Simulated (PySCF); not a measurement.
# C4H13NSSi2: what the fields show

```yaml
atoms:
  - { symbol: C, position_ang: [3.6186, -0.9384, 0.3857] }
  - { symbol: S, position_ang: [1.9484, -1.6114, 0.6195] }
  - { symbol: Si, position_ang: [0.7934, -0.1259, -0.4391] }
  - { symbol: N, position_ang: [0.6069, 1.2771, 0.5362] }
  - { symbol: C, position_ang: [-0.6111, 2.0545, 0.3934] }
  - { symbol: C, position_ang: [-1.8313, 1.1361, 0.4365] }
  - { symbol: Si, position_ang: [-1.4765, -0.3903, -0.6657] }
  - { symbol: C, position_ang: [-2.3638, -1.9319, -0.0060] }
  - { symbol: H, position_ang: [4.3151, -1.6879, 0.7463] }
  - { symbol: H, position_ang: [3.7920, -0.7478, -0.6690] }
  - { symbol: H, position_ang: [3.7291, -0.0241, 0.9606] }
  - { symbol: H, position_ang: [1.6200, 0.1233, -1.6363] }
  - { symbol: H, position_ang: [1.3829, 1.8153, 0.8885] }
  - { symbol: H, position_ang: [-0.6089, 2.6107, -0.5564] }
  - { symbol: H, position_ang: [-0.6563, 2.7860, 1.2058] }
  - { symbol: H, position_ang: [-2.7143, 1.6990, 0.1389] }
  - { symbol: H, position_ang: [-1.9856, 0.8129, 1.4667] }
  - { symbol: H, position_ang: [-1.9329, -0.0856, -2.0346] }
  - { symbol: H, position_ang: [-2.2015, -2.7808, -0.6620] }
  - { symbol: H, position_ang: [-3.4353, -1.7701, 0.0657] }
  - { symbol: H, position_ang: [-1.9977, -2.2038, 0.9797] }
```

Geometry: GFN2-xTB.

Computed with PySCF, PBE0/pcSseg-1, SCF density, gas phase, non-relativistic.

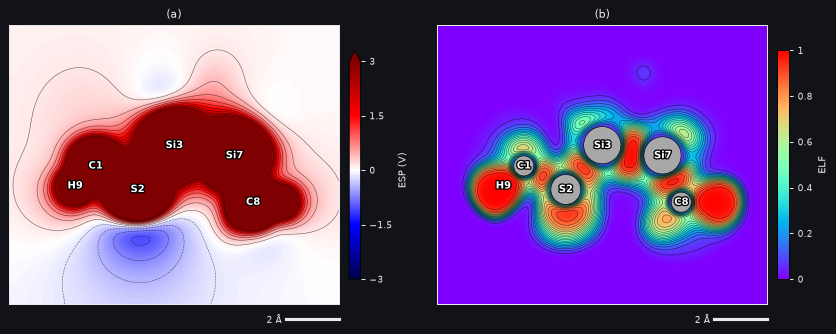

Figure 1. (a) molecular electrostatic potential; (b) electron localisation function on the plane of atoms Si3, Si7 and C8. Grey discs cover the atomic cores in the ELF map.

What does the map show?

- Atoms in the plane: C, S, Si and H.
- C–S (1.82 Å): the ELF peaks at about 0.90 between the atoms; a covalent bond.
- C–Si (1.90 Å): the ELF peaks at about 0.95 between the atoms: a covalent bond.
- Si–S (2.16 Å): the ELF peaks at about 0.95 between the atoms, as expected for a shared electron pair.
- Si–Si (2.30 Å): the ELF peaks at about 1 between the atoms (localised, covalent bonding).
- The ELF also peaks beside S2, away from the bonds: lone-pair regions.
- In this plane, outside the dense part of the molecule, the potential is most negative (−1.0 V) near S2.

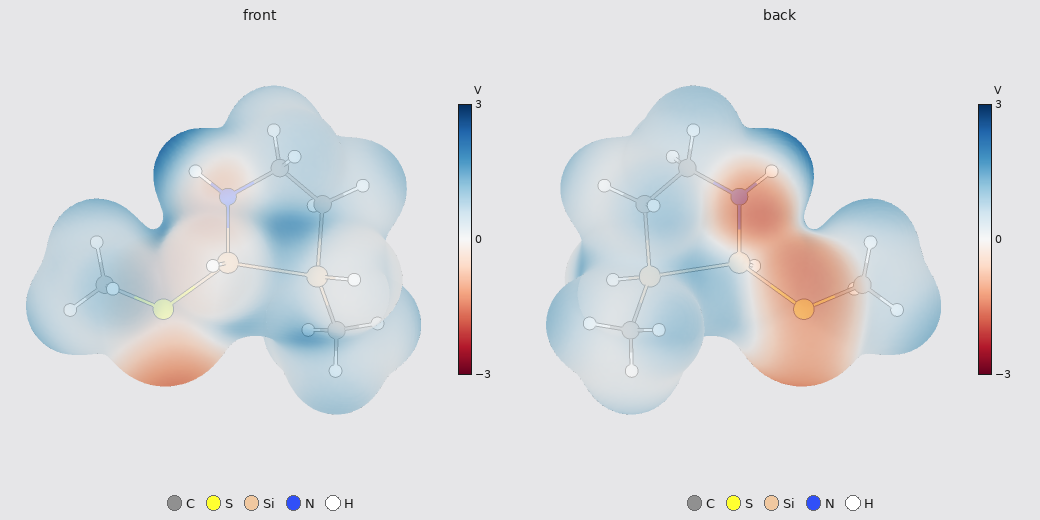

Figure 2. The electrostatic potential painted on the density surface at 0.004 e/bohr³, seen from the front and from behind; the colour scale runs from red (negative) to blue (positive).

Where is the surface potential most negative and most positive?

The most negative region (about −1.5 V, or −35 kcal/mol for a unit charge) lies over S2 and N4, the most positive (about +2.1 V, or +48 kcal/mol for a unit charge) over H13.

What dipole moment does the calculation give?

Its dipole moment is 1.74 D.

Timing: the PBE0/pcSseg-1 NMR shielding run behind this (21 atoms in its input) needed 2.5 min of wall time on one thread of Intel Xeon at 2.5 GHz, with a peak memory of 1.1 GiB. The host was shared with other jobs.
